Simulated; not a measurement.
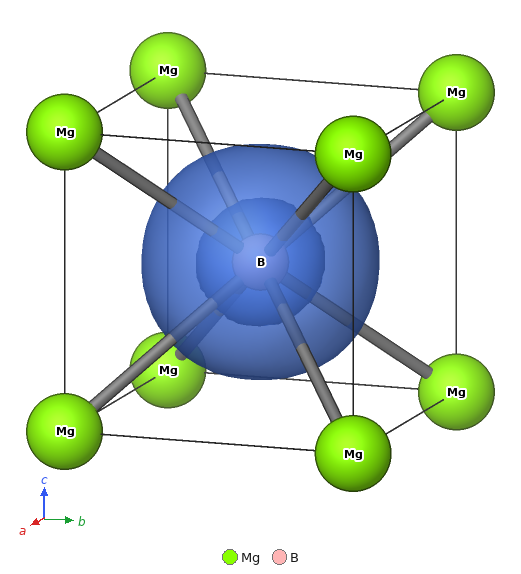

Figure 1: MgB. Isosurface of the ELF at 0.65 (blue), seen at an oblique angle. Core shells and regions of very low density are left out. Sticks mark near contacts.

Space group Pm-3m; a generated structure, not necessarily the stable one.

Method: Kohn-Sham DFT of a periodic cell, PBE, built-in PAW earlier set.

Core electrons are frozen (PAW), and the valence fields are smoothed inside the atomic spheres.

```cif
data_structure
_symmetry_space_group_name_H-M 'P 1'
_symmetry_Int_Tables_number 1
_cell_length_a 2.8952
_cell_length_b 2.8952
_cell_length_c 2.8952
_cell_angle_alpha 90.000
_cell_angle_beta 90.000
_cell_angle_gamma 90.000
_cell_volume 24.27
loop_
_atom_site_label
_atom_site_type_symbol
_atom_site_fract_x
_atom_site_fract_y
_atom_site_fract_z
_atom_site_occupancy
Mg1 Mg 0.00000 0.00000 0.00000 1
B1 B 0.50000 0.50000 0.50000 1
```

**What do the ELF domains correspond to?**

The surface consists of one region wrapped around B (its valence shell), counted in one cell of 2 atoms. Regions shared between cells count once.

Values along some short contacts:
Mg–B (2.51 Å): the ELF peaks at about 0.75 in the valence shell of B, 0.8 Å from its nucleus, and is about 0.50 at the midpoint.

Time and hardware: the PBE single point behind this (2 atoms in its input) took 0.99 s of wall time on 2 threads of Arm Neoverse V2, with a peak memory of 0.28 GiB. Command: `dft run input.yaml --threads 2 --pin off --max-ram 5632MiB --backend cpu --events-out ev --progress --plain --runs-dir out`. The host was shared, so the time is rough. The program was a development build.
